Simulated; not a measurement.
# (AgCl)3(AgBr)1 [001] superlattice, started as rocksalt type: phonons and vibrational spectra, part 2 of 3

Task: relax (AgCl)3(AgBr)1 [001] superlattice, started as rocksalt type, then find its harmonic phonons.

DFT PBEsol, scalar-relativistic, plane waves, PAW.

So far: Starting point; Relaxation. The relaxed cell has a = 3.906, c = 10.962 Å (conventional setting).

The structure was built from a prototype and need not be the compound's stable phase.

## 3. Relaxing to small forces for the phonons

Phonons need a cell at rest on their own settings, so the relaxation is repeated with tight tolerances on forces and stress, using the mesh and the filling of the phonon run that follows.

input.yaml

```yaml
crystal:
  lattice:
    - [2.7618910109, 2.7618910109, 0.0]
    - [-2.7618910109, 2.7618910109, 0.0]
    - [0.0, 0.0, 10.9624812242]
  atoms:
    - { symbol: Ag, position: [0.0, 0.0, 0.0061117754] }
    - { symbol: Ag, position: [0.5, 0.5, 0.25] }
    - { symbol: Ag, position: [0.0, 0.0, 0.4938882246] }
    - { symbol: Ag, position: [0.5, 0.5, 0.75] }
    - { symbol: Br, position: [0.0, 0.0, 0.75] }
    - { symbol: Cl, position: [0.5, 0.5, 0.005162205] }
    - { symbol: Cl, position: [0.0, 0.0, 0.25] }
    - { symbol: Cl, position: [0.5, 0.5, 0.494837795] }
kpoints:
  mp_grid: { grid: [8, 8, 4] }
hamiltonian:
  xc: pbesol
scf:
  occupations: { method: fixed }
output:
  forces: true
  stress: true
  eigenvalues: true
relax:
  adjacent_minimum: "off"
  f_tol: 0.001
  max_steps: 60
  cell: { stress_tol: 0.01 }
```

On the command line:

```sh
$ dft run input.yaml --threads 4 --pin off --max-ram 14336MiB --backend cpu --events-out ev --progress --plain --runs-dir out
```

Numbers of over 12 decimals in the logs are rounded to 6 here.

Log:

```text
[...]
Crystal: 8 atoms, lattice volume = 167.245 Å³
Basis set: ecut = 420 eV, 3325 PW (Γ), exchange–correlation on 54×54×150 points (8 copies of the dense FFT grid, shifted against one another)
Bands: 63, of which v1, the nominal top of the filled ones, is band 52 counted from 1 (51 counted from 0)
Symmetry: 16 space group operations
[...]
k-points: 45 of 256
[...]
- [2.763522, 2.763522, 0.0]
    - [-2.763522, 2.763522, 0.0]
    - [0.0, 0.0, 10.955616]
  atoms:
    - { symbol: Ag, position: [0, 0, 0.00622261] }
    - { symbol: Ag, position: [0.5, 0.5, 0.250000] }
    - { symbol: Ag, position: [0, 0, 0.493777] }
    - { symbol: Ag, position: [0.5, 0.5, 0.75] }
    - { symbol: Br, position: [0, 0, 0.75] }
    - { symbol: Cl, position: [0.5, 0.5, 0.00526956] }
    - { symbol: Cl, position: [0, 0, 0.250000] }
    - { symbol: Cl, position: [0.5, 0.5, 0.494730] }
[key lines of the parts left out:]
SCF converged after 6 iterations
Free energy (F): -36010.637695 eV
Fermi energy:    9.066085 eV
P = ⅓ Tr σ = 0.0007 GPa (0.007 kbar)
```

Elapsed: 30 s, on 4 threads of Arm Neoverse V2, shared host; peak memory 0.73 GiB; 1.9 min of CPU time.

Little changed from the start: no atom moved by 0.005 Å and no cell edge by 0.1 %.

Numbers from this step:

```yaml
pressure: 7.05e-4 GPa
gap_on_the_k_mesh: 0.4269 eV
volume_per_atom: 20.92 Å³
direct_gap_on_mesh: 2.205 eV
```

The largest force component left is 0.95 meV/Å and the pressure is 0.001 GPa, within the tolerances set. The cell now holds 20.92 Å³/atom.

## 4. Linear response at the zone centre

The zone centre is the only wavevector solved here; it holds the modes that light can see, as far as symmetry allows. The response to a homogeneous field gives the Born charges and the dielectric tensor, and its change with displacement the Raman tensors.

input.yaml

```yaml
crystal:
  lattice:
    - [2.7635219839, 2.7635219839, 0.0]
    - [-2.7635219839, 2.7635219839, 0.0]
    - [0.0, 0.0, 10.9556161161]
  atoms:
    - { symbol: Ag, position: [0.0, 0.0, 0.0062226078] }
    - { symbol: Ag, position: [0.5, 0.5, 0.25] }
    - { symbol: Ag, position: [0.0, 0.0, 0.4937773922] }
    - { symbol: Ag, position: [0.5, 0.5, 0.75] }
    - { symbol: Br, position: [0.0, 0.0, 0.75] }
    - { symbol: Cl, position: [0.5, 0.5, 0.0052695595] }
    - { symbol: Cl, position: [0.0, 0.0, 0.25] }
    - { symbol: Cl, position: [0.5, 0.5, 0.4947304405] }
kpoints:
  mp_grid: { grid: [8, 8, 4] }
hamiltonian:
  xc: pbesol
scf:
  occupations: { method: fixed }
output:
  eigenvalues: true
phonons:
  method: dfpt
  dielectric: true
  rigid_motions: translations
  raman: true
```

Log:

```text
[...]
Crystal: 8 atoms, lattice volume = 167.337 Å³
Basis set: ecut = 420 eV, 3325 PW (Γ), exchange–correlation on 54×54×160 points (8 copies of the dense FFT grid, shifted against one another)
Bands: 63, of which v1, the nominal top of the filled ones, is band 52 counted from 1 (51 counted from 0)
Symmetry: 16 space group operations
k-points: 78 of 256 (irreducible under 2 space group operations, time reversal used)
[...]
SCF iter   1: F=—  HF=-36010.667385 eV  |F-HF|=—  |Δ(HF+E_count)|=         —  Δρ=7.50e-3  dr2=9.99e-2  ethr=1.77e-3  ⟨swp⟩=5.3  Hψ=14806  notcnv=0  defer=670
[...]
SCF iter  10: F=-36010.637695 eV  HF=-36010.637695 eV  |F-HF|=7.28e-12  |Δ(HF+E_count)|=  2.91e-11  Δρ=8.67e-8  dr2=2.89e-11  ethr=1.00e-12  ⟨swp⟩=13.6  Hψ=32614  notcnv=0
SCF 1 converged in 10 iterations: F = -36010.637695 eV  dr2 = 2.89e-11
[...]
DFPT response loops at Γ: preconditioner auto → Resta (q_TF=auto, 2.520 Å⁻¹)  ε∞=11.9 (no band partly filled); β = 1.00, the filter's whole step (`scf.mixing.beta` (0.50) is not read by the response loops at its default; to damp them type it under 1.00, their step now; it binds the ground state too); Broyden in place of MSR1
── the response to a field inside a basis, on 14×14×6 k-points: an SCF that follows is theirs, and a resumed run solves both again ──
Bands: 53, of which v1, the nominal top of the filled ones, is band 52 counted from 1 (51 counted from 0)
k-points: 84 of 1176
[...]
Eigensolver: Dense (84 Hₖ)
SCF iter   1: F=—  HF=-36010.292375 eV  |F-HF|=—  |Δ(HF+E_count)|=         —  Δρ=9.72e-4  dr2=5.49e-4  ethr=1.00e-1
[...]
SCF iter   8: F=-36010.292514 eV  HF=-36010.292514 eV  |F-HF|=0.00e0  |Δ(HF+E_count)|=  7.28e-11  Δρ=1.39e-7  dr2=4.63e-11  ethr=1.20e-12
SCF 1 converged in 8 iterations: F = -36010.292514 eV  dr2 = 4.63e-11
[...]
SCF converged after 10 iterations
Free energy (F): -36010.637695 eV
[...]
Internal energy: -36010.637695 eV  (E = F + TS)
E sigma→0 (E₀):  -36010.637695 eV
Fermi energy:    9.066088 eV
[...]
--- Band table (eV; the first three rows and the last of 78) ---
  k-point 0: bands = [... 48 lower, 6.9495, 6.9495, 7.2758, 7.2883, 9.4930, 10.7334, 12.1436, 12.4074, ... 7 higher]
  k-point 1: bands = [... 48 lower, 6.9028, 6.9028, 7.2273, 7.2501, 9.8167, 10.8767, 11.6305, 12.0521, ... 7 higher]
  k-point 2: bands = [... 48 lower, 6.8817, 7.0583, 7.0911, 7.1865, 10.5326, 10.7556, 11.2044, 11.5511, ... 7 higher]
  k-point 77: bands = [... 48 lower, 6.8499, 7.1789, 7.2062, 7.2700, 11.1372, 11.6436, 11.8080, 11.8249, ... 7 higher]
--- Phonons (Γ-DFPT): 12 representative perturbations + reference, on 78 of 256 k-points (Σ response iterations 42) ---
  k mesh reduced under 2 symmetry operations, with k and −k counted as one. Each operation leaves every solved perturbation unchanged. A smaller set is not considered because the run solves the response to a homogeneous field
  ASR residual: 8.373e-5 → 0.000e0 eV/Å²; symmetrization residual: 1.001e-5 eV/Å²
  ASR residual per site (eV/Å²): 2.79e-5 1.82e-5 2.79e-5 4.75e-6 8.37e-5 3.41e-6 7.52e-5 3.41e-6
  Γ frequencies (cm⁻¹): 0.00 0.00 0.00 21.94 21.94 22.69 22.69 30.22 30.22 46.27 76.57 90.66 99.70 99.70 105.14 119.32 119.32 124.67 124.67 138.39 138.39 146.15 163.39 193.02
  ε∞ (high-frequency dielectric tensor):
        5.764629     0.000000     0.000000
        0.000000     5.764629     0.000000
        0.000000     0.000000     5.802706
  ε⁰ (static dielectric tensor: ions relaxed, cell fixed):
       14.219347    -0.000000    -0.000000
       -0.000000    14.219347     0.000000
       -0.000000     0.000000    12.345589
  ε⁰ − ε∞ (ionic part):
        8.454718    -0.000000    -0.000000
       -0.000000     8.454718     0.000000
       -0.000000     0.000000     6.542883
  softest optical mode at Γ: 21.94 cm⁻¹; the repairs (sum rule, projections) moved no ω² at Γ by more than (1.56 cm⁻¹)²
  Born effective charges Z* (e; rows j = field, columns β = displacement):
    site 0:
         1.43897    0.00000   -0.00000
        -0.00000    1.43897    0.00000
         0.00000    0.00000    1.44298
    site 1:
         1.41798    0.00000    0.00000
        -0.00000    1.41798    0.00000
         0.00000    0.00000    1.47642
    site 2:
         1.43897    0.00000    0.00000
        -0.00000    1.43897   -0.00000
        -0.00000   -0.00000    1.44298
    site 3:
         1.45689    0.00000    0.00000
        -0.00000    1.45689    0.00000
         0.00000    0.00000    1.36614
    site 4:
        -1.37664    0.00000    0.00000
         0.00000   -1.37664    0.00000
         0.00000    0.00000   -1.20336
    site 5:
        -1.47884   -0.00000    0.00000
        -0.00000   -1.47884    0.00000
         0.00000   -0.00000   -1.52218
    site 6:
        -1.41850    0.00000    0.00000
         0.00000   -1.41850    0.00000
         0.00000    0.00000   -1.48080
    site 7:
        -1.47884   -0.00000    0.00000
        -0.00000   -1.47884   -0.00000
         0.00000    0.00000   -1.52218
  Z* charge neutrality: 3.858e-2 e pre-enforcement
  solved inside a basis spanned on kpoints, on 14×14×6 k-points: ε∞ is read to err by 2.7e-2, Z* by 2.7e-2 e (field_mesh: kpoints solves on kpoints); Z* is corrected for what the basis lacks
  Raman tensors (in the event stream and the table raman_tensors.tsv): an entry may err by 1.7e-1 Å², one of the second-order susceptibility by 1.0e-18 pm/V (basis, points and sum rule); their sum over the sites missed zero by 5.551e-17 Å² ahead of its enforcement
  optical modes at Γ without the LO–TO term, one row a degenerate level:
      ω (cm⁻¹)  modes    IR ((D/Å)²/amu)  static Raman (Å⁴/amu)  depolarisation
         21.94      2             0.0074                 0.0000               —
         22.69      2             0.0000                 0.0112           0.750
         30.22      2             0.0203                 0.0000               —
         46.27      1             0.0762                 0.0000               —
         76.57      1             0.3856                 0.0000               —
         90.66      1             0.0000                 0.0378           0.500
         99.70      2            12.6335                 0.0000               —
        105.14      1             2.8508                 0.0000               —
        119.32      2             0.0000                 0.4549           0.750
        124.67      2             0.2772                 0.0000               —
        138.39      2             0.0076                 0.0000               —
        146.15      1             3.2741                 0.0000               —
        163.39      1             0.0000                 0.0460           0.738
        193.02      1             0.0303                 0.0000               —
  optical modes at Γ + LO–TO along q̂ = [1.0000, 0.0000, 0.0000]:
      ω (cm⁻¹)  modes    IR ((D/Å)²/amu)  static Raman (Å⁴/amu)  depolarisation
         21.94      1             0.0037                 0.0000               —
         22.01      1             0.0006                 0.0000               —
         22.69      2             0.0000                 0.0112           0.750
         30.22      1             0.0101                 0.0000               —
         30.37      1             0.0016                 0.0000               —
         46.27      1             0.0762                 0.0000               —
         76.57      1             0.3856                 0.0000               —
         90.66      1             0.0000                 0.0378           0.500
         99.70      1             6.3167                 0.0000               —
        105.14      1             2.8508                 0.0000               —
        119.32      2             0.0000                 0.4549           0.750
        123.89      1             0.0523                 0.0000               —
        124.67      1             0.1386                 0.0000               —
        138.34      1             0.0104                 0.0000               —
        138.39      1             0.0038                 0.0000               —
        146.15      1             3.2741                 0.0000               —
        156.36      1             6.4082                 0.0000               —
        163.39      1             0.0000                 0.0460           0.738
[...]
optical modes at Γ + LO–TO along q̂ = [0.0000, 1.0000, 0.0000]:
      ω (cm⁻¹)  modes    IR ((D/Å)²/amu)  static Raman (Å⁴/amu)  depolarisation
[...]
22.69      2             0.0000                 0.0112           0.750
[...]
90.66      1             0.0000                 0.0378           0.500
[...]
119.32      2             0.0000                 0.4549           0.750
[...]
163.39      1             0.0000                 0.0460           0.738
[...]
optical modes at Γ + LO–TO along q̂ = [0.0000, 0.0000, 1.0000]:
      ω (cm⁻¹)  modes    IR ((D/Å)²/amu)  static Raman (Å⁴/amu)  depolarisation
[...]
22.69      2             0.0000                 0.0112           0.750
[...]
47.04      1             0.0141                 0.0000               —
         78.58      1             0.0505                 0.0000               —
         90.66      1             0.0000                 0.0378           0.500
         99.70      2            12.6335                 0.0000               —
        119.32      2             0.0000                 0.4549           0.750
        119.71      1             0.6132                 0.0000               —
        124.67      2             0.2772                 0.0000               —
        138.39      2             0.0076                 0.0000               —
        163.39      1             0.0000                 0.0460           0.738
        178.89      1             5.5792                 0.0000               —
        193.63      1             0.3601                 0.0000               —
```

Run time: 28 min. Hardware: 4 threads; peak memory 4.2 GiB; 1.8 h of CPU time.

Numbers from this step:

```
sum-rule residual before enforcement                    : 8.37e-5 eV/Å²
miss of the charge sum rule                             : 0.03858 e
estimated error of the dielectric tensor                : 0.02670
estimated error of the Born charges                     : 0.02726 e
point group                                             : 4/mmm
highest optical mode at the zone centre (no LO-TO term) : 193.0 cm⁻¹
lowest optical zone-centre mode                         : 21.94 cm⁻¹
mean high-frequency dielectric constant                 : 5.777
largest Born charge (third of the trace)                : -1.493 e
mean static dielectric constant                         : 13.59
top of the zone-centre spectrum with the field          : 193.6 cm⁻¹
```

Without the LO-TO term. Patterns of degenerate modes are one choice out of their space. The modes at Γ (shares of kinetic energy by element, %):

```tsv
mode	frequency (cm⁻¹)	symmetry	Ag %	Br %	Cl %
1	0.0	acoustic	70	13	17
2	0.0	acoustic	70	13	17
3	0.0	acoustic	70	13	17
4	21.9	Eu	72	20	8
5	21.9	Eu	72	20	8
6	22.7	Eg	85	0	15
7	22.7	Eg	85	0	15
8	30.2	Eu	84	5	10
9	30.2	Eu	84	5	10
10	46.3	A2u	87	8	5
11	76.6	A2u	93	0	7
12	90.7	A1g	98	0	2
13	99.7	Eu	25	3	71
14	99.7	Eu	25	3	71
15	105.1	A2u	29	61	11
16	119.3	Eg	15	0	85
17	119.3	Eg	15	0	85
18	124.7	Eu	32	43	26
19	124.7	Eu	32	43	26
20	138.4	Eu	17	15	68
21	138.4	Eu	17	15	68
22	146.2	A2u	13	17	70
23	163.4	A1g	2	0	98
24	193.0	A2u	9	2	90
```

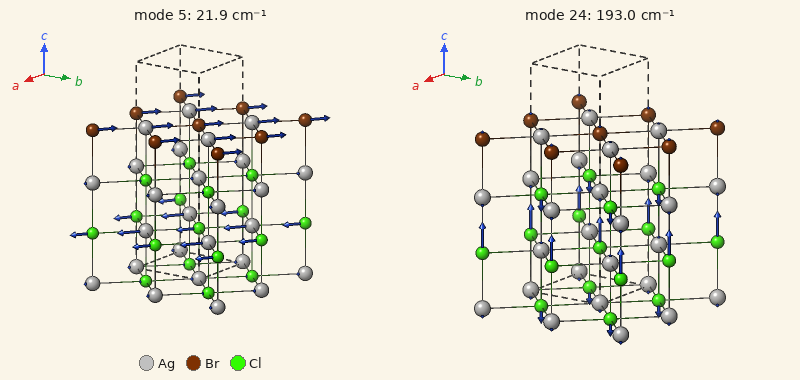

Displacement patterns of modes 5 and 24 at Γ; arrows are exaggerated. 2×2×1 cells are drawn. Some periodic images of atoms are drawn too.

Optical modes at the zone centre, without and with the macroscopic field of the longitudinal modes; each column is sorted by frequency, so a row need not hold one and the same mode. Modes with and without the field, by row:

```tsv
rank among optical modes	no field (cm⁻¹)	q along (1, 0, 0) (cm⁻¹)	q along (0, 0, 1) (cm⁻¹)
1	21.9	21.9	21.9
2	21.9	22	21.9
3	22.7	22.7	22.7
4	22.7	22.7	22.7
5	30.2	30.2	30.2
6	30.2	30.4	30.2
7	46.3	46.3	47
8	76.6	76.6	78.6
9	90.7	90.7	90.7
10	99.7	99.7	99.7
11	99.7	105.1	99.7
12	105.1	119.3	119.3
13	119.3	119.3	119.3
14	119.3	123.9	119.7
15	124.7	124.7	124.7
16	124.7	138.3	124.7
17	138.4	138.4	138.4
18	138.4	146.2	138.4
19	146.2	156.4	163.4
20	163.4	163.4	178.9
21	193	193	193.6
```

[end of part 2 of 3]

[Logs are printed without paths, hosts, clocks, repeated set-up lines and the standing remarks that a program may print on its own settings, such as how far it seeks lower states.]

[Hosts, paths, dates, database ids (printed as entryN), source tags and the programs' standing remarks are cut or masked in the printed files.]
